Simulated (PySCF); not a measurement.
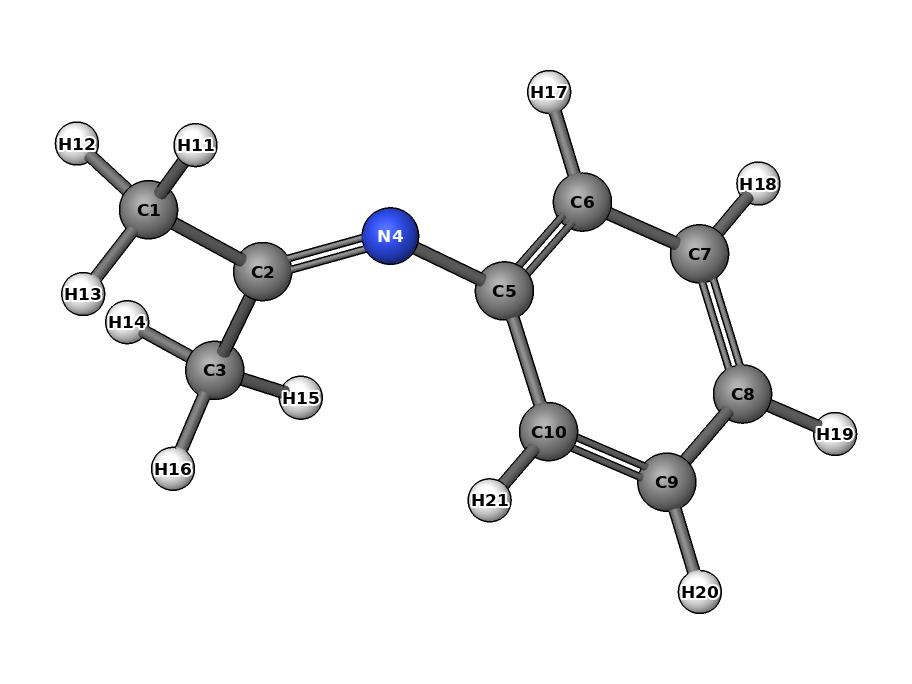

The questions are on isotropic NMR shieldings of the H atoms. The computed structure is the end point of a PBE0-D3(BJ)/def2-SVP optimisation. No frequency run is at hand to confirm it as a minimum. Properties computed with GIAO PBE0/pcSseg-1 NMR shielding, non-relativistic, IEF-PCM chloroform (PySCF 2.14.0).

### Which H atom is the most shielded (lowest chemical shift)?

H14 (29.60 ppm).

### Which H atom is the least shielded (highest chemical shift)?

H18 (23.67 ppm).

### How wide is the range of H shifts?

5.93 ppm.

List the isotropic NMR shieldings of the H atoms.

```
atom  σ (ppm)
 H11    29.17
 H12    29.00
 H13    29.03
 H14    29.60
 H15    29.39
 H16    29.49
 H17    24.26
 H18    23.67
 H19    24.01
 H20    23.74
 H21    24.60
```

Cost: the PBE0/pcSseg-1 NMR shielding run behind this (21 atoms in its input) needed 2.2 min on one thread (processor not recorded).
